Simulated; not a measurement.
# Nb(110) / 3 layers W(110) / Nb(110): resistance against film thickness, part 2 of 2

How does the resistance across the layers grow with the film in Nb(110) / 3 layers W(110) / Nb(110)?

unnamed code; plane-wave DFT, PBE, PAW files; ballistic transport by layer matching (Landauer), zero bias; PAW set soft_1.

So far. Step 2 (With 3 layers): The lead's potential steps by 1.6 meV from period to period, small in itself. The program estimates the junction's conductance to 4.4 % from the k-mesh, 1.9 % from the leads' distance from neutral and 0.5 % from their steps. Step 3 (With 5 layers, film layers 5): The conductance of the junction is 6.2e14 S/m², 24 % under the 8.1e14 S/m² of the last finished run.

**4. With 6 layers, film layers 6**

The stack now holds 6 film layers; the k-mesh follows the cell, and the energies span -0.27 to 0.27 eV.

System of this step: Nb(110) / 6 layers W(110) / Nb(110). The cell holds 14 atoms: 8 Nb and 6 W. Cell: a = 2.863 Å, b = 2.863 Å, c = 31.006 Å, α = 90.0°, β = 90.0°, γ = 109.5°. It derives from Nb and W. Regions: lead, 8 atoms (8 Nb); films, 6 atoms (6 W). The structure is stacked along c, and the current runs across the ab planes.

The input, input.yaml:

```yaml
crystal:
  lattice:
    - [1.65315, -2.3379071506, 0.0]
    - [1.65315, 2.3379071506, 0.0]
    - [0.0, 0.0, 31.0056771624]
  atoms:
    - { symbol: Nb, position: [0.0, 0.0, 0.0377012755] }
    - { symbol: Nb, position: [0.5, 0.5, 0.1131038264] }
    - { symbol: Nb, position: [0.0, 0.0, 0.1885063773] }
    - { symbol: Nb, position: [0.5, 0.5, 0.2639089282] }
    - { symbol: W, position: [0.0, 0.0, 0.3346751697] }
    - { symbol: W, position: [0.5, 0.5, 0.4008051018] }
    - { symbol: W, position: [0.0, 0.0, 0.4669350339] }
    - { symbol: W, position: [0.5, 0.5, 0.5330649661] }
    - { symbol: W, position: [0.0, 0.0, 0.5991948982] }
    - { symbol: W, position: [0.5, 0.5, 0.6653248303] }
    - { symbol: Nb, position: [0.0, 0.0, 0.7360910718] }
    - { symbol: Nb, position: [0.5, 0.5, 0.8114936227] }
    - { symbol: Nb, position: [0.0, 0.0, 0.8868961736] }
    - { symbol: Nb, position: [0.5, 0.5, 0.9622987245] }
kpoints:
  mp_grid: { grid: [14, 14, 1] }
hamiltonian:
  xc: pbe
  pseudopotentials: { kind: paw, paw: { folder: soft_1 } }
scf:
  occupations: { method: fermi_dirac, width: 0.1 }
output:
  transmission:
    leads: [[0, 1]]
    kmesh: [26, 26]
    e_range: [-0.27, 0.27]
    de: 0.036
  write_potential: true
  write_density: true
  volumetric_format: npy
```

Started as:

```console
dft run input.yaml --threads 4 --pin off --max-ram 8192MiB --backend cpu --events-out ev --progress --plain --runs-dir out
```

Numbers of over 12 decimals in the logs are rounded to 6 here.

The log of the run:

```text
[...]
Crystal: 14 atoms, lattice volume = 239.668 Å³
Basis set: ecut = 420 eV, 4705 PW (Γ)
Bands: 113, of which v1, the nominal top of the filled ones, is band 94 counted from 1 (93 counted from 0)
Symmetry: 8 space group operations
[...]
k-points: 57 of 196
[...]
--- Transmission ---
  basis      : 67 plane waves across, 48 finite elements along
  points     : 183, standing for a mesh of 26 x 26
[...]
filled         : 18.7 meV over the level at which it is neutral
    channels       : 1.832840e0 a spin
[...]
slowest decay  : 0.0531 /Å at (-0.4231, 0.1538)
  junction   : crystal 0 to crystal 0, 0.70 to 29.37 Å
    transmission   : 5.743659e-1 a spin
[...]
resistance     : 1.1747e-3 Ω µm² beyond half of each lead's own
[key lines of the parts left out:]
SCF converged after 10 iterations
Free energy (F): -98733.686394 eV
Fermi energy:    19.553227 eV
```

Run time: 3.6 min. Hardware: 4 threads of Arm Neoverse V2, shared host; peak memory 1.4 GiB.

Numbers from this step:

```
free energy                                                                : -98733.6864 eV
energy at zero smearing                                                    : -98733.4724 eV
Fermi energy                                                               : 19.55 eV
step of the lead's potential                                               : 2 meV
ballistic conductance of the lead                                          : 1.85e15 S/m²
estimated errors of the lead's conductance                                 : 0, 5.1, 1.7 % (band edges, k-mesh, distance from neutral)
lead conductance per cell                                                  : 1.844 G₀
conductance of the junction                                                : 5.83e14 S/m²
junction conductance per cell                                              : 0.5814 G₀
estimated errors of the junction's conductance                             : 0, 0, 6.9, 0.7, 1.1 % (energy step, band edges, k-mesh, leads' steps, distance from neutral)
area resistance that the stack adds (contact term taken off, spin by spin) : 1.175 fΩ m²
```

Per spin. The transmission, zone mean by energy, zero at the Fermi level:

```tsv
energy (eV)	transmission, zone mean
-0.270	0.590
-0.234	0.596
-0.198	0.619
-0.162	0.630
-0.126	0.626
-0.090	0.621
-0.054	0.598
-0.018	0.588
0.018	0.574
0.054	0.567
0.090	0.549
0.126	0.536
0.162	0.510
0.198	0.485
0.234	0.474
0.270	0.440
```

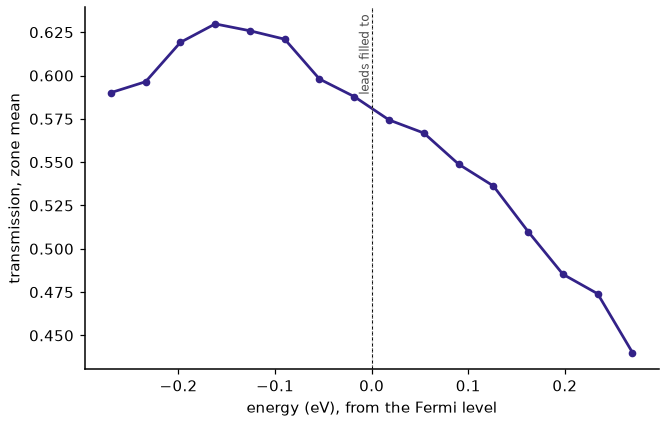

Transmission, zone mean, plotted against energy.

The conductance of the junction is 5.8e14 S/m², 5.9 % under the 6.2e14 S/m² of the last finished run, within the error estimates, leads' steps apart, of 6.7 and 6.9 %.

**5. With 8 layers, film layers 8**

The stack now holds 8 film layers; the k-mesh follows the cell, and the energies span -0.27 to 0.27 eV.

System of this step: Nb(110) / 8 layers W(110) / Nb(110). The cell holds 16 atoms: 8 Nb and 8 W. Cell: a = 2.863 Å, b = 2.863 Å, c = 35.106 Å, α = 90.0°, β = 90.0°, γ = 109.5°. It derives from Nb and W. Regions: lead, 8 atoms (8 Nb); films, 8 atoms (8 W). The structure is stacked along c, and the current runs across the ab planes.

input.yaml, the sections that differ from step 4:

```yaml
crystal:
  lattice:
    - [1.65315, -2.3379071506, 0.0]
    - [1.65315, 2.3379071506, 0.0]
    - [0.0, 0.0, 35.1064838148]
  atoms:
    - { symbol: Nb, position: [0.0, 0.0, 0.0332973698] }
    - { symbol: Nb, position: [0.5, 0.5, 0.0998921095] }
    - { symbol: Nb, position: [0.0, 0.0, 0.1664868492] }
    - { symbol: Nb, position: [0.5, 0.5, 0.2330815889] }
    - { symbol: W, position: [0.0, 0.0, 0.2955815889] }
    - { symbol: W, position: [0.5, 0.5, 0.3539868492] }
    - { symbol: W, position: [0.0, 0.0, 0.4123921095] }
    - { symbol: W, position: [0.5, 0.5, 0.4707973698] }
    - { symbol: W, position: [0.0, 0.0, 0.5292026302] }
    - { symbol: W, position: [0.5, 0.5, 0.5876078905] }
    - { symbol: W, position: [0.0, 0.0, 0.6460131508] }
    - { symbol: W, position: [0.5, 0.5, 0.7044184111] }
    - { symbol: Nb, position: [0.0, 0.0, 0.7669184111] }
    - { symbol: Nb, position: [0.5, 0.5, 0.8335131508] }
    - { symbol: Nb, position: [0.0, 0.0, 0.9001078905] }
    - { symbol: Nb, position: [0.5, 0.5, 0.9667026302] }
# kpoints, hamiltonian, scf, output: as in step 4
```

The log of the run:

```text
[...]
Crystal: 16 atoms, lattice volume = 271.367 Å³
Basis set: ecut = 420 eV, 5315 PW (Γ)
Bands: 130, of which v1, the nominal top of the filled ones, is band 108 counted from 1 (107 counted from 0)
Symmetry: 8 space group operations
[...]
k-points: 57 of 196
[...]
--- Transmission ---
  basis      : 67 plane waves across, 54 finite elements along
  points     : 183, standing for a mesh of 26 x 26
[...]
filled         : 21.6 meV over the level at which it is neutral
    channels       : 1.815089e0 a spin
[...]
slowest decay  : 0.0560 /Å at (-0.4231, 0.1538)
  junction   : crystal 0 to crystal 0, 0.70 to 33.47 Å
    transmission   : 5.452786e-1 a spin
[...]
resistance     : 1.2593e-3 Ω µm² beyond half of each lead's own
[key lines of the parts left out:]
SCF converged after 10 iterations
Free energy (F): -119505.201712 eV
Fermi energy:    19.899849 eV
```

Run time: 4.4 min. Hardware: 4 threads; peak memory 1.8 GiB; 12 min of CPU time.

This step gave:

```
free energy                                                                : -119505.2017 eV
energy at zero smearing                                                    : -119504.9655 eV
Fermi energy                                                               : 19.90 eV
step of the lead's potential                                               : 2.1 meV
ballistic conductance of the lead                                          : 1.84e15 S/m²
estimated errors of the lead's conductance                                 : 0, 5.1, 2 % (band edges, k-mesh, distance from neutral)
lead conductance per cell                                                  : 1.839 G₀
conductance of the junction                                                : 5.55e14 S/m²
junction conductance per cell                                              : 0.5537 G₀
estimated errors of the junction's conductance                             : 0.3, 0.1, 7.7, 1.5, 0.7 % (energy step, band edges, k-mesh, leads' steps, distance from neutral)
area resistance that the stack adds (contact term taken off, spin by spin) : 1.259 fΩ m²
```

Per spin. The transmission, zone mean by energy, zero at the Fermi level:

```tsv
energy (eV)	transmission, zone mean
-0.270	0.526
-0.234	0.536
-0.198	0.565
-0.162	0.567
-0.126	0.570
-0.090	0.572
-0.054	0.560
-0.018	0.560
0.018	0.545
0.054	0.543
0.090	0.552
0.126	0.545
0.162	0.503
0.198	0.488
0.234	0.463
0.270	0.433
```

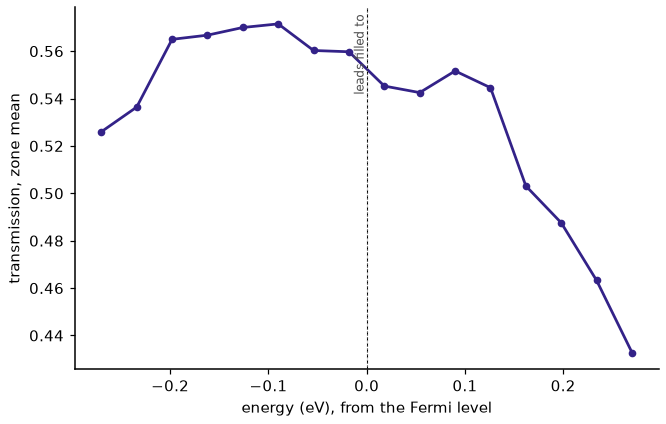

Transmission, zone mean against energy.

The conductance of the junction is 5.6e14 S/m², 4.8 % under the 5.8e14 S/m² of the last finished run, within the error estimates, leads' steps apart, of 6.9 and 7.7 %.

**6. With 10 layers, film layers 10**

The stack now holds 10 film layers; the k-mesh follows the cell, and the energies span -0.27 to 0.27 eV.

System of this step: Nb(110) / 10 layers W(110) / Nb(110). The cell holds 18 atoms: 8 Nb and 10 W. Its edges and angles: a = 2.863 Å, b = 2.863 Å, c = 39.207 Å, α = 90.0°, β = 90.0°, γ = 109.5°. It derives from Nb and W. Regions: lead, 8 atoms (8 Nb); films, 10 atoms (10 W). The structure is stacked along c, and the current runs across the ab planes.

input.yaml, the sections that differ from step 5:

```yaml
crystal:
  lattice:
    - [1.65315, -2.3379071506, 0.0]
    - [1.65315, 2.3379071506, 0.0]
    - [0.0, 0.0, 39.2072904672]
  atoms:
    - { symbol: Nb, position: [0.0, 0.0, 0.0298146993] }
    - { symbol: Nb, position: [0.5, 0.5, 0.0894440979] }
    - { symbol: Nb, position: [0.0, 0.0, 0.1490734965] }
    - { symbol: Nb, position: [0.5, 0.5, 0.208702895] }
    - { symbol: W, position: [0.0, 0.0, 0.2646658349] }
    - { symbol: W, position: [0.5, 0.5, 0.316962316] }
    - { symbol: W, position: [0.0, 0.0, 0.3692587972] }
    - { symbol: W, position: [0.5, 0.5, 0.4215552783] }
    - { symbol: W, position: [0.0, 0.0, 0.4738517594] }
    - { symbol: W, position: [0.5, 0.5, 0.5261482406] }
    - { symbol: W, position: [0.0, 0.0, 0.5784447217] }
    - { symbol: W, position: [0.5, 0.5, 0.6307412028] }
    - { symbol: W, position: [0.0, 0.0, 0.683037684] }
    - { symbol: W, position: [0.5, 0.5, 0.7353341651] }
    - { symbol: Nb, position: [0.0, 0.0, 0.791297105] }
    - { symbol: Nb, position: [0.5, 0.5, 0.8509265035] }
    - { symbol: Nb, position: [0.0, 0.0, 0.9105559021] }
    - { symbol: Nb, position: [0.5, 0.5, 0.9701853007] }
# kpoints, hamiltonian, scf, output: as in step 5
```

The log of the run:

```text
[...]
Crystal: 18 atoms, lattice volume = 303.065 Å³
Basis set: ecut = 420 eV, 5941 PW (Γ)
Bands: 147, of which v1, the nominal top of the filled ones, is band 122 counted from 1 (121 counted from 0)
Symmetry: 8 space group operations
[...]
k-points: 57 of 196
[...]
--- Transmission ---
  basis      : 67 plane waves across, 61 finite elements along
  points     : 183, standing for a mesh of 26 x 26
[...]
filled         : 19.7 meV over the level at which it is neutral
    channels       : 1.826923e0 a spin
[...]
slowest decay  : 0.0542 /Å at (-0.4231, 0.1538)
  junction   : crystal 0 to crystal 0, 0.70 to 37.57 Å
    transmission   : 5.619333e-1 a spin
[...]
resistance     : 1.2566e-3 Ω µm² beyond half of each lead's own
[key lines of the parts left out:]
SCF converged after 10 iterations
Free energy (F): -140276.746275 eV
Fermi energy:    20.162422 eV
```

The job ended after 5.2 min (4 threads; peak memory 2.2 GiB; 15 min of CPU time).

Numbers from this step:

| Quantity | Value |
| --- | --- |
| free energy | -140276.7463 eV |
| energy at zero smearing | -140276.4984 eV |
| Fermi energy | 20.16 eV |
| step of the lead's potential | 2 meV |
| ballistic conductance of the lead | 1.85e15 S/m² |
| estimated errors of the lead's conductance | 0, 5.1, 1.8 % (band edges, k-mesh, distance from neutral) |
| lead conductance per cell | 1.842 G₀ |
| conductance of the junction | 5.56e14 S/m² |
| junction conductance per cell | 0.5548 G₀ |
| estimated errors of the junction's conductance | 0.1, 0.1, 8.1, 2.6, 0.4 % (energy step, band edges, k-mesh, leads' steps, distance from neutral) |
| area resistance that the stack adds (contact term taken off, spin by spin) | 1.257 fΩ m² |

Per spin. Transmission, zone mean against energy, zero at the Fermi level:

```tsv
energy (eV)	transmission, zone mean
-0.270	0.508
-0.234	0.530
-0.198	0.556
-0.162	0.566
-0.126	0.566
-0.090	0.570
-0.054	0.559
-0.018	0.557
0.018	0.562
0.054	0.539
0.090	0.531
0.126	0.526
0.162	0.510
0.198	0.486
0.234	0.456
0.270	0.438
```

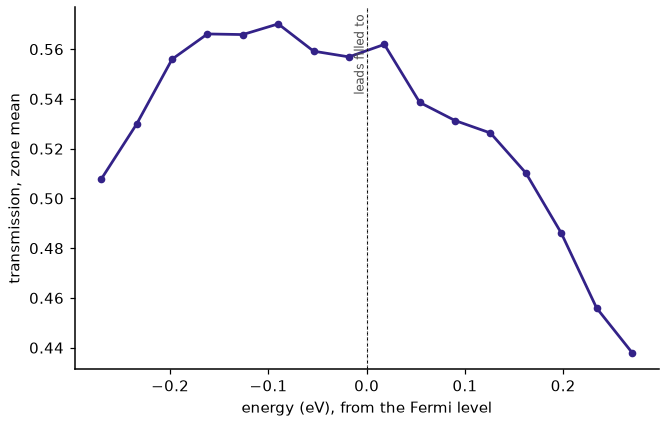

Transmission, zone mean, plotted against energy.

The conductance of the junction is 5.6e14 S/m², 0.20 % over the 5.6e14 S/m² of the last finished run, within the error estimates, leads' steps apart, of 7.7 and 8.1 %.

**7. Cost and result by level**

Times are for 4 threads of Arm Neoverse V2, shared host. The series side by side:

```tsv
no.	film layers	area resistance that the stack adds (contact term taken off, spin by spin) (fΩ m²)	conductance of the junction (S/m²)	time	memory (GiB)
1	3	0.6865	8.12e14	5.6 min	1.2
2	5	1.071	6.19e14	3.7 min	1.4
3	6	1.175	5.83e14	3.6 min	1.4
4	8	1.259	5.55e14	4.4 min	1.8
5	10	1.257	5.56e14	5.2 min	2.2
```

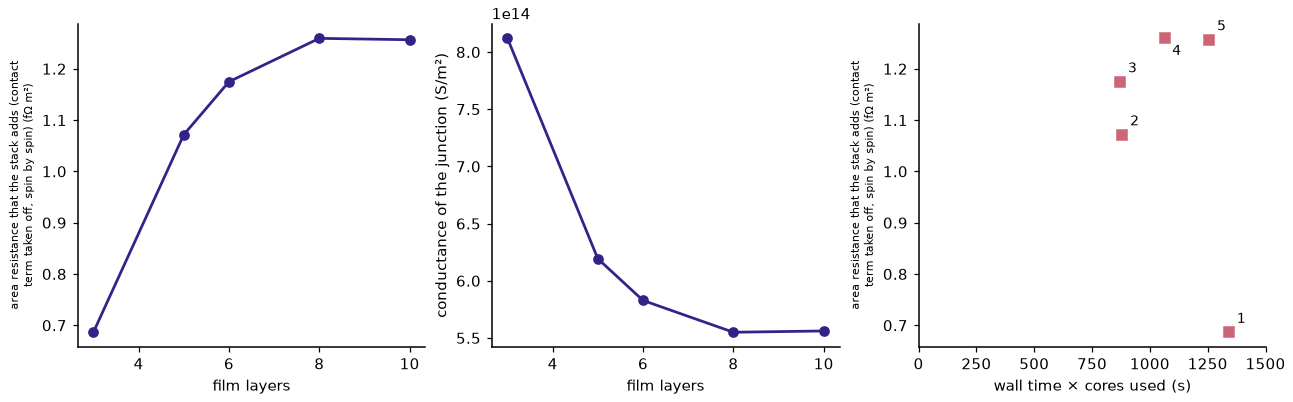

The series as plots; the last panel sets the first result against cost, with the runs numbered as in the table.

**8. With 5 layers**

This step: plane-wave DFT, PBE, PAW files; ballistic transport by layer matching (Landauer), zero bias; changed: kpoints.mp_grid = "mp_gri", scf.max_iter = 60.

System of this step: Nb(110) / 5 layers W(110) / Nb(110). The cell holds 14 atoms: 9 Nb and 5 W. Cell: a = 2.863 Å, b = 2.863 Å, c = 31.293 Å, α = 90.0°, β = 90.0°, γ = 109.5°. It derives from Nb and W. Regions: lead, 9 atoms (9 Nb); films, 5 atoms (5 W). The structure is stacked along c, and the current runs across the ab planes.

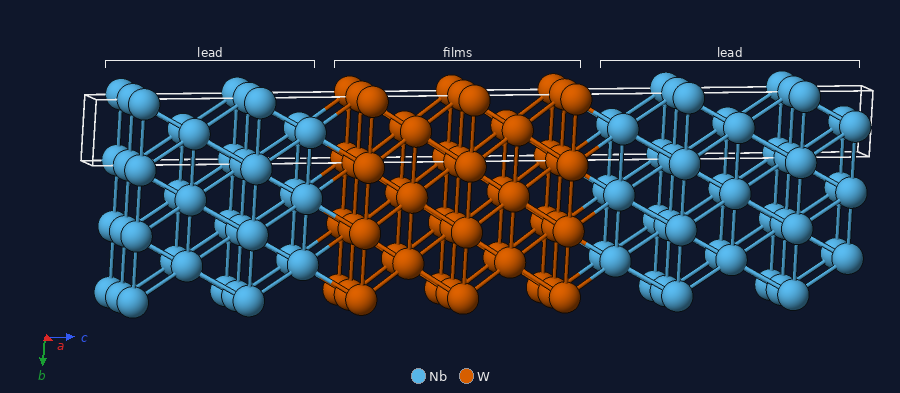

The cell of this step (niobium blue, tungsten orange). 2×3×1 cells are drawn. Some periodic images of atoms are drawn too.

The input, input.yaml:

```yaml
crystal:
  lattice:
    - [1.65315, -2.3379071506, 0.0]
    - [1.65315, 2.3379071506, 0.0]
    - [0.0, 0.0, 31.2931809868]
  atoms:
    - { symbol: Nb, position: [0.0, 0.0, 0.0373548977] }
    - { symbol: Nb, position: [0.5, 0.5, 0.1120646932] }
    - { symbol: Nb, position: [0.0, 0.0, 0.1867744886] }
    - { symbol: Nb, position: [0.5, 0.5, 0.2614842841] }
    - { symbol: W, position: [0.0, 0.0, 0.3316003659] }
    - { symbol: W, position: [0.5, 0.5, 0.3971227341] }
    - { symbol: W, position: [0.0, 0.0, 0.4626451023] }
    - { symbol: W, position: [0.5, 0.5, 0.5281674705] }
    - { symbol: W, position: [0.0, 0.0, 0.5936898386] }
    - { symbol: Nb, position: [0.5, 0.5, 0.6638059205] }
    - { symbol: Nb, position: [0.0, 0.0, 0.7385157159] }
    - { symbol: Nb, position: [0.5, 0.5, 0.8132255114] }
    - { symbol: Nb, position: [0.0, 0.0, 0.8879353068] }
    - { symbol: Nb, position: [0.5, 0.5, 0.9626451023] }
kpoints:
  mp_gri: { grid: [14, 14, 1] }
hamiltonian:
  xc: pbe
  pseudopotentials: { kind: paw, paw: { folder: soft_1 } }
scf:
  occupations: { method: fermi_dirac, width: 0.1 }
  max_iter: 60
output:
  transmission:
    leads: [[0, 1]]
    kmesh: [26, 26]
    e_range: [-0.27, 0.27]
    de: 0.036
  write_potential: true
  write_density: true
  volumetric_format: npy
```

The log of the run:

```text
Error: YAML parse error: error: line 22 column 3: unknown field `mp_gri`, expected one of mp_grid, list, band_path, initial_grid, further_shifts
  --> <input>:22:3
   |
20 |     - { symbol: Nb, position: [0.5, 0.5, 0.9626451023] }
21 | kpoints:
22 |   mp_gri: { grid: [14, 14, 1] }
   |   ^ unknown field `mp_gri`, expected one of mp_grid, list, band_path, initial_grid, further_shifts
23 | hamiltonian:
24 |   xc: pbe
   |
```

Elapsed: 0.02 s, on 4 threads; peak memory 0.016 GiB.

The program refused the input before any cycle.

The program's message: “Error: YAML parse error: error: line 22 column 3: unknown field `mp_gri`, expected one of mp_grid, list, band_path, initial_grid, further_shifts”

A key was misspelt on purpose.

**9. Summary of results**

| Item | Value |
| --- | --- |
| area resistance, 3 layers | 0.686 fΩ m² |
| area resistance, 5 layers | 1.07 fΩ m² |
| area resistance, 6 layers | 1.17 fΩ m² |
| area resistance, 8 layers | 1.26 fΩ m² |
| area resistance, 10 layers | 1.26 fΩ m² |

The stack adds 0.69 fΩ m² with 3 layers and 1.3 fΩ m² with 10. From 5 to 10 layers it grows by 17 %, though no single step exceeds the two runs' error estimates together; nothing scatters inside a perfect film, so this is no ohmic growth. Atoms sit on ideal sites and aren't relaxed. Spin-orbit coupling is left out, which matters for W. The program's error estimates for the conductances, leads' steps apart, run from 4.4 to 8.1 %. W(110) is stretched by 4.5 % in plane to fit Nb(110), at its own atomic volume.

[Logs are printed without paths, hosts, clocks, repeated set-up lines and the standing remarks that a program may print on its own settings, such as how far it seeks lower states.]

[Hosts, paths, dates, database ids (printed as entryN), source tags and the programs' standing remarks are cut or masked in the printed files.]
